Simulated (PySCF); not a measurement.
# CH3B (SMILES B[CH]) at UCCSDT/STO-3G

What is the vertical triplet–singlet gap of CH3B at UCCSDT/STO-3G? Input form: a Python script.

Program for the calculation: PySCF 2.14.0.

8 further runs of the same task are left out: 8 set aside as unsound or not needed.

### Step 1. Starting point

CH3B has 5 atoms, charge 0, and is taken as a triplet. As SMILES, `B[CH]`. Geometry: relaxed at GFN2-xTB.

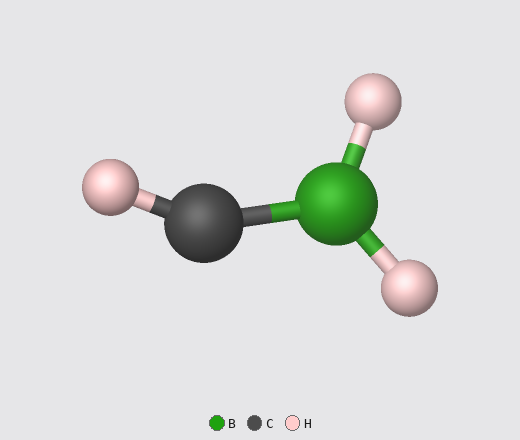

The structure, seen from a chosen angle (boron green, carbon dark grey, hydrogen pink).

### Step 2. A single-point energy at UCCSDT/STO-3G

The input, run.py:

```python
from pyscf import gto, cc

mol = gto.M(
    atom=[
    ('B', (-0.352450, -0.401400, -0.071360)),
    ('C', (0.507540, 0.779550, -0.141970)),
    ('H', (-0.308550, -1.118250, 0.866820)),
    ('H', (-1.104620, -0.672740, -0.931370)),
    ('H', (1.258080, 1.412850, 0.277880)),
],
    spin=2,
    verbose=3,
    max_memory=1860,
    basis='sto-3g',
)

myscf = mol.UHF()
myscf.conv_tol = 1e-10
myscf.kernel()
if not myscf.converged:
    myscf = myscf.newton().run(myscf.mo_coeff, myscf.mo_occ)

mycc = cc.CCSDT(myscf, frozen=2)
mycc.kernel()
e_tot = mycc.e_tot
print('E = %.10f Eh' % e_tot)
```

On the command line:

```console
$ OMP_NUM_THREADS=1 python run.py
```

Log:

```text
WARN: HOMO -0.0118851175274272 >= LUMO -0.0939066305689308

converged SCF energy = -63.3964805568864  <S^2> = 2.0190043  2S+1 = 3.0126429
_make_eris_incore_UCCSDT

WARN: A large `blksize_v_aaa` is being used, which may cause large memory consumption
      for storing contraction intermediates. If memory is sufficient, consider using
      `pyscf.cc.uccsdt_highm.UCCSDT` instead.

WARN: A large `blksize_v_aab` is being used, which may cause large memory consumption
      for storing contraction intermediates. If memory is sufficient, consider using
      `pyscf.cc.uccsdt_highm.UCCSDT` instead.

UCCSDT converged
E(UCCSDT) = -63.47822152997225   E_corr = -0.08174097308588214
E_corr(same-spin) = -0.00683896398415115
E_corr(oppo-spin) = -0.074902009101731
E = -63.4782215300 Eh
```

Wall time 0.94 s (1 thread of Arm Neoverse V2, shared host); peak memory 0.12 GiB.

### Step 3. The singlet

The input, start.xyz:

```xyz
5
CH3B
B     -0.352450    -0.401400    -0.071360
C      0.507540     0.779550    -0.141970
H     -0.308550    -1.118250     0.866820
H     -1.104620    -0.672740    -0.931370
H      1.258080     1.412850     0.277880
```

The input, job.py:

```python
from pyscf import gto, scf, cc

molecule = gto.M(
    atom='start.xyz',
    basis='sto-3g',
    spin=0,
    max_memory=1860,
    verbose=3,
)

mf = scf.RHF(molecule)
mf.conv_tol = 1e-10
mf.kernel()
if not mf.converged:
    mf = mf.newton().run(mf.mo_coeff, mf.mo_occ)

mycc = cc.CCSDT(mf, frozen=2)
mycc.kernel()
e_final = mycc.e_tot
print('E(%s) = %.9f' % ('CCSDT', e_final))
```

On the command line:

```console
$ OMP_NUM_THREADS=1 python job.py
```

Log:

```text
converged SCF energy = -63.3386839303184
_make_eris_incore_RCCSDT

WARN: A large `blksize` is being used, which may cause large memory consumption
      for storing contraction intermediates. If memory is sufficient, consider using
      `pyscf.cc.rccsdt_highm.RCCSDT` instead.

WARN: A large `blksize_oovv` is being used, which may cause large memory consumption
      for storing contraction intermediates. If memory is sufficient, consider using
      `pyscf.cc.rccsdt_highm.RCCSDT` instead.

WARN: A large `blksize_oooo` is being used, which may cause large memory consumption
      for storing contraction intermediates. If memory is sufficient, consider using
      `pyscf.cc.rccsdt_highm.RCCSDT` instead.

RCCSDT converged
E(RCCSDT) = -63.46168132404694   E_corr = -0.1229973937285512
E_corr(same-spin) = -0.0132795588681775
E_corr(oppo-spin) = -0.109717834860374
E(CCSDT) = -63.461681324
```

It took 0.8 s on 1 thread of Arm Neoverse V2, shared host; peak memory 0.1 GiB.

### Step 4. What came out

Level: UCCSDT/STO-3G, 2 core orbitals frozen.

```
                                                           quantity         value
                                              triplet: total energy  -63.47822 Eh
                      triplet: dipole moment (Hartree–Fock density)        0.81 D
triplet: HOMO energy (Hartree–Fock orbitals) (highest over α and β)      -9.08 eV
 triplet: LUMO energy (Hartree–Fock orbitals) (lowest over α and β)       4.84 eV
               triplet: correlation energy (2 core orbitals frozen)     -81.7 mEh
                         triplet: ⟨S²⟩ of the reference determinant         2.019
                                             triplet: T1 diagnostic         0.015
                                              singlet: total energy  -63.46168 Eh
                      singlet: dipole moment (Hartree–Fock density)        1.64 D
                       singlet: HOMO energy (Hartree–Fock orbitals)      -7.97 eV
                       singlet: LUMO energy (Hartree–Fock orbitals)       4.91 eV
                     singlet: HOMO–LUMO gap (Hartree–Fock orbitals)      12.88 eV
               singlet: correlation energy (2 core orbitals frozen)    -123.0 mEh
                                             singlet: T1 diagnostic         0.042
                   vertical energy of the singlet above the triplet      0.450 eV
```

At this shape the singlet lies 0.45 eV (10.4 kcal/mol) above the triplet. In a minimal basis such a difference can be off by several eV, whatever the method. The T1 diagnostic (singlet) of 0.042 is above the customary mark for such species, so a single reference may not serve.
